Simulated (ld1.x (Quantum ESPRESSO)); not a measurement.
# Lu: generating and testing a TM potential

Task: generate the file, and judge it by its errors in other configurations, its logarithmic derivatives, its ghosts and its cutoff.

Program: ld1.x (Quantum ESPRESSO) 7.5. Reference atom: PBEsol, scalar-relativistic, spherical and spin-unpolarised. All values are calculated.

### 1 The atom and the settings

The settings as typed:

```json
{"element": "lutetium (Lu, Z = 71)", "type": "norm-conserving Troullier–Martins (Kleinman–Bylander form)", "frozen core": "[Kr] 4d10 5s2", "valence charge": "23", "reference configuration": "4f14 5p6 5d2 6s1 6p0", "partial waves": "5p (bound): rc 1.90 bohr; 5d (bound): rc 3.10 bohr; 4f (bound): rc 1.15 bohr; 6s (bound): rc 2.50 bohr", "local potential": "the s channel", "core correction": "a·sin(br)/r model core inside 1.15 bohr"}
```

The nodes and maxima of the atom's own shells, from an earlier all-electron run, set the scale for the radii.

All-electron outer shells of the reference configuration (PBEsol, scalar-relativistic, ld1.x):

```json
{"shell": "4d", "level (eV)": "-190.81", "outermost node (bohr)": "0.23", "outermost maximum (bohr)": "0.48"}
{"shell": "5s", "level (eV)": "-60.07", "outermost node (bohr)": "0.57", "outermost maximum (bohr)": "1.04"}
{"shell": "5p", "level (eV)": "-30.75", "outermost node (bohr)": "0.61", "outermost maximum (bohr)": "1.19"}
{"shell": "4f", "level (eV)": "-8.69", "outermost node (bohr)": "–", "outermost maximum (bohr)": "0.47"}
{"shell": "6s", "level (eV)": "-4.44", "outermost node (bohr)": "1.42", "outermost maximum (bohr)": "3.12"}
{"shell": "5d", "level (eV)": "-1.35", "outermost node (bohr)": "0.68", "outermost maximum (bohr)": "1.89"}
{"shell": "6p", "level (eV)": "-1.29", "outermost node (bohr)": "1.74", "outermost maximum (bohr)": "4.43"}
```

### 2 Generating the potential

Input file Lu.in:

```
 &input
   title='Lu', zed=71., rel=1, dft='PBESOL', iswitch=3,
   config='[Xe] 4f14 5d2 6s1 6p0',
   nld=4, rlderiv=3.35, eminld=-4.0, emaxld=5.0, deld=0.02
 /
 &inputp
   pseudotype=2, tm=.true., lloc=0,
   nlcc=.true., rcore=1.15,
   file_pseudopw='Lu.UPF', file_wfcaegen='ae.wfc', file_wfcncgen='nc.wfc', file_beta='beta', file_chi='chi'
 /
4
5P  2  1   6.00   0.00  1.90  1.90  0.0
5D  3  2   2.00   0.00  3.10  3.10  0.0
4F  4  3  14.00   0.00  1.15  1.15  0.0
6S  1  0   1.00   0.00  2.50  2.50  0.0
 &test
   configts(1)='4f14 5p6 5d2 6s1 6p0'
 /
```

Started as:

```sh
ld1.x < Lu.in > Lu.out
```

What the program wrote to Lu.out (without the banner and most projector matrices):

```text
     Program LD1 v.7.5
     --------------------------- All-electron run ----------------------------

     Lu
     scalar relativistic calculation

     atomic number is 71.00
     dft =PBESOL   lsd =0 sic =0 latt =0  beta=0.20 tr2=1.0E-14
     Exchange-correlation= PBESOL
                           (   1   4  10   8   0   0   0)
     mesh =1271 r(mesh) = 100.71756 a.u. xmin = -7.00 dx = 0.01250
     1 Ry =  13.60569312 eV, c = 137.03599908

     n l     nl                  e(Ry)          e(Ha)          e(eV)
     1 0     1S 1( 2.00)     -4646.6916     -2323.3458    -63221.4594
     2 0     2S 1( 2.00)      -790.9394      -395.4697    -10761.2784
     2 1     2P 1( 6.00)      -695.8480      -347.9240     -9467.4949
     3 0     3S 1( 2.00)      -179.1755       -89.5878     -2437.8074
     3 1     3P 1( 6.00)      -150.6460       -75.3230     -2049.6429
     4 0     4S 1( 2.00)       -35.5915       -17.7958      -484.2472
     4 1     4P 1( 6.00)       -26.2298       -13.1149      -356.8742
     3 2     3D 1(10.00)      -116.3953       -58.1976     -1583.6381
     5 0     5S 1( 2.00)        -4.4154        -2.2077       -60.0749
     5 1     5P 1( 6.00)        -2.2604        -1.1302       -30.7548
     4 2     4D 1(10.00)       -14.0246        -7.0123      -190.8144
     4 3     4F 1(14.00)        -0.6388        -0.3194        -8.6918
     5 2     5D 1( 2.00)        -0.0990        -0.0495        -1.3473
     6 0     6S 1( 1.00)        -0.3265        -0.1632        -4.4422
     6 1     6P 1( 0.00)        -0.0946        -0.0473        -1.2875

     final scf error:  9.2E-15 reached in  35 iterations

     Etot =  -29117.548613 Ry,  -14558.774306 Ha, -396164.430917 eV

     Ekin =   31818.280772 Ry,   15909.140386 Ha,  432909.763879 eV
     Encl =  -71772.139810 Ry,  -35886.069905 Ha, -976509.709029 eV
     Eh   =   11427.743443 Ry,    5713.871722 Ha,  155482.370375 eV
     Exc  =    -591.433018 Ry,    -295.716509 Ha,   -8046.856141 eV

     normalization and overlap integrals

     s(1S/1S) =  1.000000  <r> =   0.0193  <r2> =    0.0005  r(max) =   0.0121
     s(2S/2S) =  1.000000  <r> =   0.0818  <r2> =    0.0079  r(max) =   0.0689
     s(2P/2P) =  1.000000  <r> =   0.0729  <r2> =    0.0065  r(max) =   0.0564
     s(3S/3S) =  1.000000  <r> =   0.2127  <r2> =    0.0517  r(max) =   0.1969
     s(3P/3P) =  1.000000  <r> =   0.2124  <r2> =    0.0523  r(max) =   0.1920
     s(4S/4S) =  1.000000  <r> =   0.4780  <r2> =    0.2580  r(max) =   0.4437
     s(4P/4P) =  1.000000  <r> =   0.5080  <r2> =    0.2937  r(max) =   0.4664
     s(3D/3D) =  1.000000  <r> =   0.1925  <r2> =    0.0435  r(max) =   0.1572
     s(5S/5S) =  1.000000  <r> =   1.1724  <r2> =    1.5494  r(max) =   1.0380
     s(5P/5P) =  1.000000  <r> =   1.3998  <r2> =    2.2368  r(max) =   1.1910
     s(4D/4D) =  1.000000  <r> =   0.5476  <r2> =    0.3482  r(max) =   0.4782
     s(4F/4F) =  1.000000  <r> =   0.7262  <r2> =    0.7067  r(max) =   0.4664
     s(5D/5D) =  1.000000  <r> =   3.1682  <r2> =   13.1888  r(max) =   1.8914
     s(6S/6S) =  1.000000  <r> =   3.7178  <r2> =   15.8118  r(max) =   3.1184
     s(6P/6P) =  1.000000  <r> =   5.5738  <r2> =   36.3117  r(max) =   4.4252

     ------------------------ End of All-electron run ------------------------

     --------------------- Generating NC pseudopotential ---------------------

      Generating local pot.: lloc=0, matching radius rcloc =   2.5000

      Computing core charge for nlcc:

       r > 1.16 : true rho core
       r < 1.16 : rho core = a sin(br)/r    a=   5.03  b=   2.22

      Integrated core pseudo-charge :   3.84

      Wfc   5P  rcut= 1.891  Using Troullier-Martins method

      Wfc   5D  rcut= 3.118  Using Troullier-Martins method

      Wfc   4F  rcut= 1.147  Using Troullier-Martins method

     ------------------- End of pseudopotential generation -------------------

     [... the all-electron block is printed once more ...]


     Computing logarithmic derivative in   3.34040
     Computing logarithmic derivative in   3.34040
     Computing the partial wave expansion
       no projector for channel:   0
     R is outside the sphere for l=    1 j= 0.00
     R is outside the sphere for l=    2 j= 0.00
     R is outside the sphere for l=    3 j= 0.00

     ---------------------- Testing the pseudopotential ----------------------

     Lu
     scalar relativistic calculation

     atomic number is 71.00   valence charge is 23.00
     dft =PBESOL   lsd =0 sic =0 latt =0  beta=0.20 tr2=1.0E-14
     mesh =1271 r(mesh) = 100.71756 xmin = -7.00 dx = 0.01250

     n l     nl             e AE (Ry)        e PS (Ry)    De AE-PS (Ry)
     4 3     4F   1(14.00)       -0.63883       -0.63882       -0.00001
     2 1     5P   1( 6.00)       -2.26044       -2.26044        0.00000
     3 2     5D   1( 2.00)       -0.09903       -0.09903       -0.00000
     1 0     6S   1( 1.00)       -0.32650       -0.32650       -0.00000
     3 1     6P   1( 0.00)       -0.09463       -0.07727       -0.01736  !

     eps = 1.8E-15  iter = 20

     Etot =  -29117.548613 Ry,  -14558.774306 Ha, -396164.430917 eV
     Etotps =  -454.805474 Ry,    -227.402737 Ha,   -6187.943709 eV

     Ekin =     589.020011 Ry,     294.510005 Ha,    8014.025512 eV
     Encl =    -812.540107 Ry,    -406.270053 Ha,  -11055.171345 eV
     Ehrt =     438.070863 Ry,     219.035432 Ha,    5960.257733 eV
     Ecxc =     -51.482374 Ry,     -25.741187 Ha,    -700.453379 eV
     (Ecc =      -4.336442 Ry,      -2.168221 Ha,     -59.000303 eV)
     Epseu=    -617.873867 Ry,    -308.936934 Ha,   -8406.602229 eV

     ---------------------- End of pseudopotential test ----------------------
```

Wall time 2 s (1 thread of Neoverse-V2, shared host). (Generation and the later configuration tests together.)

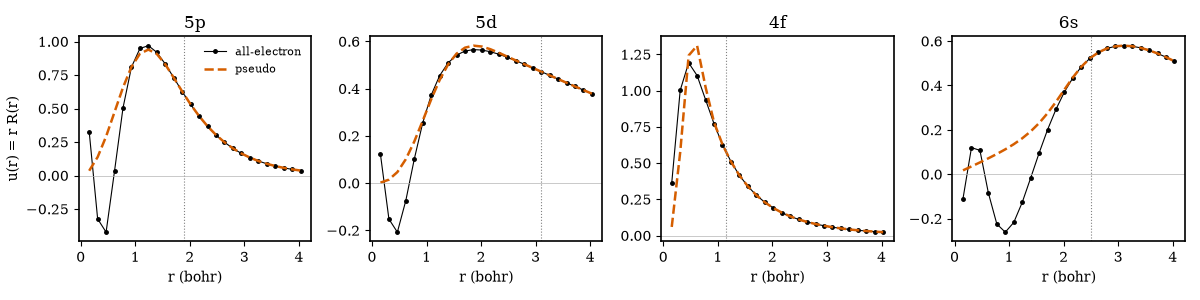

Bound waves of the atom and their pseudo partners (5p, 5d, 4f, 6s), with the matching radii dotted. The curves join 26 sampled radii, too few to resolve the innermost nodes.

(Part 1 of 2 ends here.)
